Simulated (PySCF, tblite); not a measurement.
# C6H14P2: infrared bands, NMR shifts, electronic excitations and core binding energies in gas and solvents, part 3 of 4

tblite 0.8.0 and PySCF 2.14.0. Atoms count from 0. Earlier steps stand in the parts before.

### 8 Core holes by ΔSCF: SCAN, X2C

Job settings and geometry (Å):

```
{"job": {"kind": "xps"}, "charge": 0, "multiplicity": 1}
C      3.330756     0.890276    -0.390927
P      2.057405     0.145405    -1.518325
C      1.383465    -1.200851    -0.463169
C      0.554128    -1.014052     0.576206
P     -0.021601     0.652542     1.079942
C     -1.813917     0.599409     0.515414
C     -2.607573    -0.604539     1.002808
C     -1.864462     0.742968    -1.001846
H      3.964579     1.568520    -0.981994
H      3.960166     0.138975     0.105862
H      2.803919     1.485055     0.369108
H      2.942854    -0.693358    -2.261505
H      1.646000    -2.229338    -0.742805
H      0.199505    -1.894490     1.126035
H     -0.260949     0.341936     2.454055
H     -2.237679     1.514460     0.968405
H     -3.661406    -0.527781     0.686442
H     -2.208224    -1.540314     0.580904
H     -2.591819    -0.691746     2.099985
H     -1.327756     1.638928    -1.347382
H     -2.908248     0.810930    -1.349006
H     -1.404229    -0.128552    -1.494762
```

Method: delta-SCF UKS SCAN, pcX-2 on the ionised atom, pcseg-1 elsewhere, spin-free X2C.

The program printed:

```text
ground state, core basis on atom 0 (C), 221 functions
  cycle   1  E = -921.03645226  |g| = 5.96e-01
  cycle   2  E = -920.94071792  |g| = 8.28e-01
  cycle   3  E = -921.13547347  |g| = 9.48e-02
  cycle   4  E = -921.13762803  |g| = 5.00e-02
  cycle   5  E = -921.13815193  |g| = 2.59e-02
  cycle   6  E = -921.13833649  |g| = 6.29e-03
  cycle   7  E = -921.13834480  |g| = 1.79e-03
  cycle   8  E = -921.13834761  |g| = 7.39e-04
  cycle   9  E = -921.13834890  |g| = 1.52e-04
  E(ground) = -921.19916446 Eh
hole in C 1s of atom 0
  cycle   1  E = -909.89347661  |g| = 1.51e+00
  cycle   2  E = -908.65775263  |g| = 2.06e+00
  cycle   3  E = -910.36633181  |g| = 4.27e-01
  cycle   4  E = -910.39579207  |g| = 3.52e-01
  cycle   5  E = -910.46490018  |g| = 1.28e-01
  cycle   6  E = -910.47304534  |g| = 4.45e-02
  cycle   7  E = -910.47404657  |g| = 1.21e-02
  cycle   8  E = -910.47413154  |g| = 5.58e-03
  cycle   9  E = -910.47415792  |g| = 2.24e-03
  cycle  10  E = -910.47416611  |g| = 1.59e-03
  cycle  11  E = -910.47417246  |g| = 1.28e-03
  cycle  12  E = -910.47417747  |g| = 1.12e-03
  cycle  13  E = -910.47418440  |g| = 8.87e-04
  cycle  14  E = -910.47419508  |g| = 6.21e-04
  cycle  15  E = -910.47419803  |g| = 4.63e-04
  E(ion) = -910.53407735 Eh   <S^2> = 0.7784   hole on atom = 1.000   binding energy = 290.212 eV
ground state, core basis on atom 1 (P), 232 functions
  cycle   1  E = -921.25611709  |g| = 3.40e-01
  cycle   2  E = -921.25594961  |g| = 4.07e-02
  cycle   3  E = -921.25526869  |g| = 6.37e-02
  cycle   4  E = -921.25638068  |g| = 1.11e-02
  cycle   5  E = -921.25641051  |g| = 5.58e-03
  cycle   6  E = -921.25641873  |g| = 7.32e-04
  cycle   7  E = -921.25641747  |g| = 1.50e-04
  E(ground) = -921.28693068 Eh
hole in P 1s of atom 1
  cycle   1  E = -841.10266713  |g| = 4.72e+00
  cycle   2  E = -837.17413418  |g| = 3.07e+00
  cycle   3  E = -812.08989216  |g| = 4.85e+00
  cycle   4  E = -841.68477492  |g| = 9.03e-01
  cycle   5  E = -842.04250412  |g| = 6.16e-01
  cycle   6  E = -842.23625560  |g| = 1.92e-01
  cycle   7  E = -842.25113405  |g| = 1.08e-01
  cycle   8  E = -842.25757215  |g| = 2.71e-02
  cycle   9  E = -842.25793290  |g| = 1.05e-02
  cycle  10  E = -842.25799249  |g| = 4.31e-03
  cycle  11  E = -842.25800199  |g| = 1.50e-03
  cycle  12  E = -842.25800219  |g| = 5.24e-04
  cycle  13  E = -842.25800332  |g| = 3.40e-04
  E(ion) = -842.28913749 Eh   <S^2> = 0.7521   hole on atom = 1.000   binding energy = 2149.639 eV
hole in P 2p of atom 1
  cycle   1  E = -915.84215681  |g| = 1.39e+00
  cycle   2  E = -914.11871394  |g| = 1.87e+00
  cycle   3  E = -915.79595543  |g| = 7.70e-01
  cycle   4  E = -916.18771814  |g| = 3.08e-01
  cycle   5  E = -916.22041609  |g| = 1.86e-01
  cycle   6  E = -916.23914440  |g| = 3.85e-02
  cycle   7  E = -916.23985615  |g| = 1.39e-02
  cycle   8  E = -916.23995818  |g| = 5.54e-03
  cycle   9  E = -916.23997308  |g| = 2.22e-03
  cycle  10  E = -916.23997808  |g| = 9.14e-04
  cycle  11  E = -916.23997732  |g| = 5.41e-04
  cycle  12  E = -916.23997700  |g| = 3.47e-04
  E(ion) = -916.28091859 Eh   <S^2> = 0.7537   hole on atom = 1.002   binding energy = 136.221 eV
  2p3/2 = 136.013 eV   2p1/2 = 136.907 eV
ground state, core basis on atom 2 (C), 221 functions
  cycle   1  E = -921.13949767  |g| = 7.17e-02
  cycle   2  E = -921.13886828  |g| = 6.53e-02
  cycle   3  E = -921.13985340  |g| = 3.09e-02
  cycle   4  E = -921.14002678  |g| = 1.74e-02
  cycle   5  E = -921.14011508  |g| = 1.87e-03
  cycle   6  E = -921.14011703  |g| = 4.87e-04
  E(ground) = -921.20111074 Eh
hole in C 1s of atom 2
  cycle   1  E = -909.87708788  |g| = 1.52e+00
  cycle   2  E = -907.84924184  |g| = 2.32e+00
  cycle   3  E = -910.22671070  |g| = 6.25e-01
  cycle   4  E = -910.32636687  |g| = 5.05e-01
  cycle   5  E = -910.46145560  |g| = 1.85e-01
  cycle   6  E = -910.47950280  |g| = 4.69e-02
  cycle   7  E = -910.48096366  |g| = 1.78e-02
  cycle   8  E = -910.48119381  |g| = 8.69e-03
  cycle   9  E = -910.48127846  |g| = 5.09e-03
  cycle  10  E = -910.48133803  |g| = 4.01e-03
  cycle  11  E = -910.48137985  |g| = 2.49e-03
  cycle  12  E = -910.48139260  |g| = 1.37e-03
  cycle  13  E = -910.48139567  |g| = 5.47e-04
  cycle  14  E = -910.48139576  |g| = 2.60e-04
  E(ion) = -910.54173138 Eh   <S^2> = 0.8276   hole on atom = 1.000   binding energy = 290.056 eV
ground state, core basis on atom 3 (C), 221 functions
  cycle   1  E = -921.13994798  |g| = 6.12e-02
  cycle   2  E = -921.13914636  |g| = 6.08e-02
  cycle   3  E = -921.13961335  |g| = 4.36e-02
  cycle   4  E = -921.14013641  |g| = 4.25e-03
  cycle   5  E = -921.14014091  |g| = 9.61e-04
  cycle   6  E = -921.14014255  |g| = 2.89e-04
  E(ground) = -921.20108699 Eh
hole in C 1s of atom 3
  cycle   1  E = -909.88370672  |g| = 1.52e+00
  cycle   2  E = -907.95891409  |g| = 2.31e+00
  cycle   3  E = -910.25552660  |g| = 5.94e-01
  cycle   4  E = -910.29924245  |g| = 5.30e-01
  cycle   5  E = -910.48008046  |g| = 1.29e-01
  cycle   6  E = -910.48815914  |g| = 4.57e-02
  cycle   7  E = -910.48933056  |g| = 1.35e-02
  cycle   8  E = -910.48946096  |g| = 5.84e-03
  cycle   9  E = -910.48949955  |g| = 2.98e-03
  cycle  10  E = -910.48951379  |g| = 1.88e-03
  cycle  11  E = -910.48952074  |g| = 1.00e-03
  cycle  12  E = -910.48952150  |g| = 4.58e-04
  E(ion) = -910.54993388 Eh   <S^2> = 0.7986   hole on atom = 1.000   binding energy = 289.833 eV
ground state, core basis on atom 4 (P), 232 functions
  cycle   1  E = -921.25607008  |g| = 3.40e-01
  cycle   2  E = -921.25544188  |g| = 5.93e-02
  cycle   3  E = -921.25224026  |g| = 1.22e-01
  cycle   4  E = -921.25638095  |g| = 1.22e-02
  cycle   5  E = -921.25642301  |g| = 3.89e-03
  cycle   6  E = -921.25642665  |g| = 8.67e-04
  cycle   7  E = -921.25642666  |g| = 1.71e-04
  E(ground) = -921.28671849 Eh
hole in P 1s of atom 4
  cycle   1  E = -841.10744148  |g| = 4.72e+00
  cycle   2  E = -839.36121760  |g| = 2.70e+00
  cycle   3  E = -831.46139139  |g| = 3.23e+00
  cycle   4  E = -842.10189947  |g| = 5.46e-01
  cycle   5  E = -842.08135956  |g| = 5.78e-01
  cycle   6  E = -842.26129297  |g| = 1.06e-01
  cycle   7  E = -842.26668590  |g| = 3.87e-02
  cycle   8  E = -842.26742289  |g| = 1.60e-02
  cycle   9  E = -842.26756411  |g| = 4.74e-03
  cycle  10  E = -842.26757388  |g| = 2.17e-03
  cycle  11  E = -842.26757770  |g| = 5.42e-04
  cycle  12  E = -842.26757693  |g| = 3.47e-04
  E(ion) = -842.29854503 Eh   <S^2> = 0.7522   hole on atom = 1.000   binding energy = 2149.378 eV
hole in P 2p of atom 4
  cycle   1  E = -915.84595751  |g| = 1.39e+00
  cycle   2  E = -914.05525889  |g| = 1.89e+00
  cycle   3  E = -915.79875652  |g| = 7.77e-01
  cycle   4  E = -916.19645496  |g| = 3.07e-01
  cycle   5  E = -916.22711415  |g| = 1.95e-01
  cycle   6  E = -916.24756231  |g| = 3.37e-02
  cycle   7  E = -916.24808681  |g| = 1.29e-02
  cycle   8  E = -916.24817318  |g| = 5.02e-03
  cycle   9  E = -916.24818642  |g| = 2.44e-03
  cycle  10  E = -916.24818958  |g| = 1.01e-03
  cycle  11  E = -916.24819114  |g| = 5.02e-04
  cycle  12  E = -916.24819229  |g| = 2.85e-04
  E(ion) = -916.28890333 Eh   <S^2> = 0.7539   hole on atom = 1.002   binding energy = 135.997 eV
  2p3/2 = 135.789 eV   2p1/2 = 136.684 eV
ground state, core basis on atom 5 (C), 221 functions
  cycle   1  E = -921.13943466  |g| = 7.11e-02
  cycle   2  E = -921.13906866  |g| = 5.50e-02
  cycle   3  E = -921.13983366  |g| = 2.39e-02
  cycle   4  E = -921.13996908  |g| = 1.10e-02
  cycle   5  E = -921.14000116  |g| = 2.30e-03
  cycle   6  E = -921.14000074  |g| = 4.94e-04
  E(ground) = -921.20062893 Eh
hole in C 1s of atom 5
  cycle   1  E = -909.87921197  |g| = 1.52e+00
  cycle   2  E = -906.34327116  |g| = 2.72e+00
  cycle   3  E = -910.20192681  |g| = 6.14e-01
  cycle   4  E = -910.37138568  |g| = 3.97e-01
  cycle   5  E = -910.44783930  |g| = 2.11e-01
  cycle   6  E = -910.47138638  |g| = 6.14e-02
  cycle   7  E = -910.47325996  |g| = 1.98e-02
  cycle   8  E = -910.47346300  |g| = 9.75e-03
  cycle   9  E = -910.47352189  |g| = 3.81e-03
  cycle  10  E = -910.47353352  |g| = 1.61e-03
  cycle  11  E = -910.47353627  |g| = 8.80e-04
  cycle  12  E = -910.47353669  |g| = 5.32e-04
  cycle  13  E = -910.47353808  |g| = 2.79e-04
  E(ion) = -910.53345308 Eh   <S^2> = 0.7759   hole on atom = 1.000   binding energy = 290.269 eV
ground state, core basis on atom 6 (C), 221 functions
  cycle   1  E = -921.13849636  |g| = 5.75e-02
  cycle   2  E = -921.13844655  |g| = 2.15e-02
  cycle   3  E = -921.13844415  |g| = 2.16e-02
  cycle   4  E = -921.13855782  |g| = 3.28e-03
  cycle   5  E = -921.13855790  |g| = 4.99e-04
  E(ground) = -921.19894193 Eh
hole in C 1s of atom 6
  cycle   1  E = -909.89975676  |g| = 1.51e+00
  cycle   2  E = -907.04648500  |g| = 2.41e+00
  cycle   3  E = -910.17434070  |g| = 6.40e-01
  cycle   4  E = -910.36395823  |g| = 4.20e-01
  cycle   5  E = -910.44809215  |g| = 1.86e-01
  cycle   6  E = -910.46368664  |g| = 8.35e-02
  cycle   7  E = -910.46741719  |g| = 1.61e-02
  cycle   8  E = -910.46752095  |g| = 1.01e-02
  cycle   9  E = -910.46758140  |g| = 3.02e-03
  cycle  10  E = -910.46758832  |g| = 1.51e-03
  cycle  11  E = -910.46758877  |g| = 6.79e-04
  cycle  12  E = -910.46759007  |g| = 3.52e-04
  E(ion) = -910.52718106 Eh   <S^2> = 0.7683   hole on atom = 1.000   binding energy = 290.393 eV
```

Wall time 6.9 min (1 thread of Arm Neoverse N1, shared host); peak memory 0.84 GiB.

Binding energies by hole, beside the orbital energy of the ground state; the difference holds orbital relaxation and, for a density functional, its self-interaction error:

| hole | stands for | environment | ΔSCF (eV; 2p as the shell's mean) | −ε (eV) | ⟨S²⟩ |
| --- | --- | --- | --- | --- | --- |
| C1s on C0 | C0 | methyl carbon bonded to P | 290.21 | 273.6 | 0.778 |
| P1s on P1 | P1 | phosphorus bonded to 2 C, H | 2149.64 | 2092.6 | 0.752 |
| P2p on P1 | P1 | phosphorus bonded to 2 C, H | 136.31 | 125.5 | 0.754 |
| C1s on C2 | C2 | alkene CH | 290.06 | 274.1 | 0.828 |
| C1s on C3 | C3 | alkene CH | 289.83 | 273.9 | 0.799 |
| P1s on P4 | P4 | phosphorus bonded to 2 C, H | 2149.38 | 2092.5 | 0.752 |
| P2p on P4 | P4 | phosphorus bonded to 2 C, H | 136.09 | 125.4 | 0.754 |
| C1s on C5 | C5 | sp3 CH bonded to P | 290.27 | 274.1 | 0.776 |
| C1s on C6 | C6, C7 | methyl carbon | 290.39 | 273.5 | 0.768 |

Each hole run stands for the others of its class of like atoms.

With the spin-orbit splitting: P1 2p3/2 136.01, 2p1/2 136.91 eV; P4 2p3/2 135.79, 2p1/2 136.68 eV. The table gives each 2p level as the mean over the whole 2p shell (two parts 2p3/2, one part 2p1/2), which differs a little from the single hole in the log.

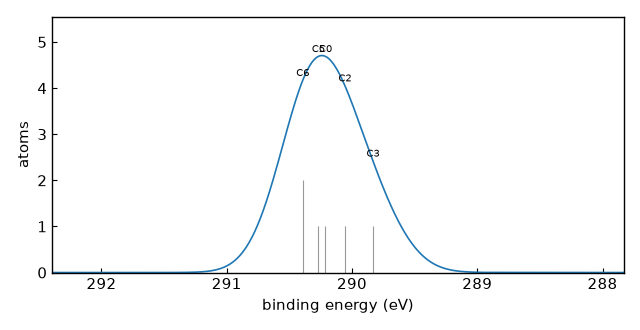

The C1s photoelectron lines, weighted by the number of atoms. Lines are broadened to a width of 0.60 eV (Gaussian).

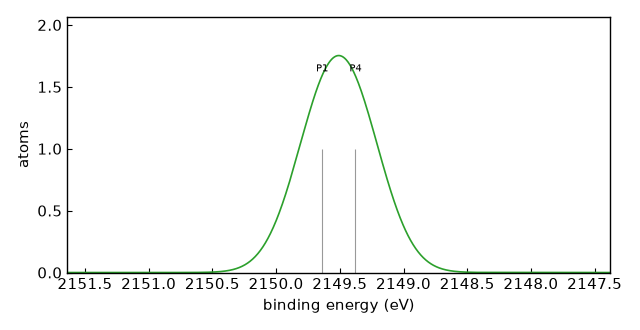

The P1s photoelectron lines, weighted by the number of atoms. Lines are broadened to a width of 0.60 eV (Gaussian).

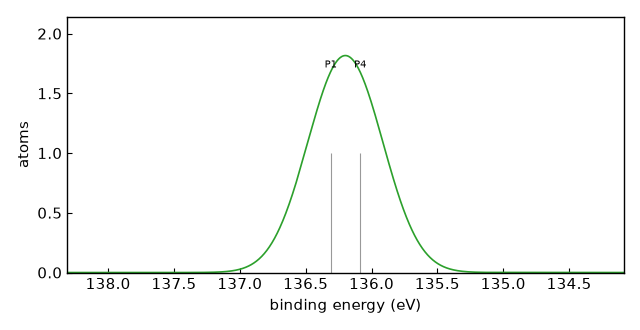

The P2p photoelectron lines, weighted by the number of atoms. Lines are broadened to a width of 0.60 eV (Gaussian).

### 9 NMR shieldings: PBE0/pcSseg-1 in cyclohexane

Settings changed since step 8:

```diff
@@ -1,2 +1,2 @@
-{"job": {"kind": "xps"}, "charge": 0, "multiplicity": 1}
+{"job": {"kind": "nmr", "xc": "PBE0", "basis": "pcSseg-1", "solvent": "cyclohexane", "pop": true}, "charge": 0, "multiplicity": 1}
 C      3.330756     0.890276    -0.390927
```

With the program's defaults for keys left out, this is: GIAO PBE0/pcSseg-1 NMR shielding, non-relativistic, IEF-PCM cyclohexane.

The program printed:

```text
coarse grid: 18448 points
cycle   1  E = -919.0263318321  dE =  4.715e-01  |g| = 4.353e-01  |ddm| = 4.107e+00
cycle   2  E = -919.0124033438  dE =  1.393e-02  |g| = 4.934e-01  |ddm| = 8.280e-01
cycle   3  E = -919.0768521997  dE = -6.445e-02  |g| = 4.670e-02  |ddm| = 4.801e-01
cycle   4  E = -919.0772391445  dE = -3.869e-04  |g| = 2.878e-02  |ddm| = 7.982e-02
cycle   5  E = -919.0774301065  dE = -1.910e-04  |g| = 8.578e-03  |ddm| = 2.798e-02
cycle   6  E = -919.0774479939  dE = -1.789e-05  |g| = 2.712e-03  |ddm| = 9.579e-03
cycle   7  E = -919.0774496889  dE = -1.695e-06  |g| = 5.074e-04  |ddm| = 2.430e-03
final grid: 166312 points
cycle   8  E = -919.1286983061  dE = -4.201e-05  |g| = 9.525e-03  |ddm| = 3.842e-02
cycle   9  E = -919.1286860582  dE =  1.225e-05  |g| = 1.176e-02  |ddm| = 1.799e-02
cycle  10  E = -919.1287219584  dE = -3.590e-05  |g| = 6.932e-04  |ddm| = 1.071e-02
cycle  11  E = -919.1287220570  dE = -9.861e-08  |g| = 3.335e-04  |ddm| = 9.578e-04
cycle  12  E = -919.1287220831  dE = -2.611e-08  |g| = 9.453e-05  |ddm| = 3.246e-04
cycle  13  E = -919.1287220852  dE = -2.157e-09  |g| = 3.244e-05  |ddm| = 1.140e-04
cycle  14  E = -919.1287220855  dE = -2.647e-10  |g| = 5.482e-06  |ddm| = 3.351e-05
converged SCF energy = -919.1287220855

GIAO shielding tensors (ppm)
atom      isotropic    diamagn.    paramagn.     s11        s22        s33       span
  0 C      176.666     251.587     -74.921    156.091    183.683    190.222     34.131
  1 P      415.431     966.478    -551.047    333.189    424.326    488.779    155.590
  2 C       23.817     261.063    -237.246   -101.431     15.567    157.315    258.746
  3 C       41.578     262.696    -221.119    -80.262     37.914    167.081    247.343
  4 P      388.226     968.745    -580.520    339.941    365.678    459.058    119.118
  5 C      155.144     251.758     -96.614    150.210    151.484    163.737     13.527
  6 C      160.027     247.496     -87.470    134.732    160.493    184.854     50.122
  7 C      163.480     248.551     -85.072    145.918    160.845    183.677     37.759
  8 H       30.502      27.278       3.224     25.796     26.981     38.728     12.932
  9 H       29.780      28.781       0.999     25.205     27.456     36.677     11.472
 10 H       29.168      30.793      -1.625     23.592     29.465     34.447     10.855
 11 H       27.433      29.609      -2.175     22.827     26.274     33.199     10.372
 12 H       23.535      31.960      -8.425     21.275     22.799     26.532      5.257
 13 H       24.075      33.353      -9.278     21.548     23.423     27.255      5.707
 14 H       27.560      31.970      -4.410     23.568     26.169     32.942      9.374
 15 H       29.601      32.071      -2.470     26.146     27.102     35.555      9.409
 16 H       30.053      28.520       1.533     25.256     27.567     37.337     12.081
 17 H       29.931      30.973      -1.042     25.648     30.045     34.100      8.453
 18 H       30.096      29.939       0.158     25.522     28.000     36.767     11.244
 19 H       29.851      30.299      -0.448     25.456     28.049     36.047     10.591
 20 H       30.226      29.505       0.721     25.532     27.780     37.366     11.833
 21 H       30.171      31.686      -1.515     26.292     30.266     33.955      7.664
```

Run time: 78 s. Hardware: 1 thread of Arm Neoverse N1, shared host; peak memory 1.3 GiB.

This run: δ C2 161.0, C3 143.2, C5 29.7, C6 23.1, H12 7.72, H13 7.18 ppm (means over like atoms).

[end of part 3 of 4]
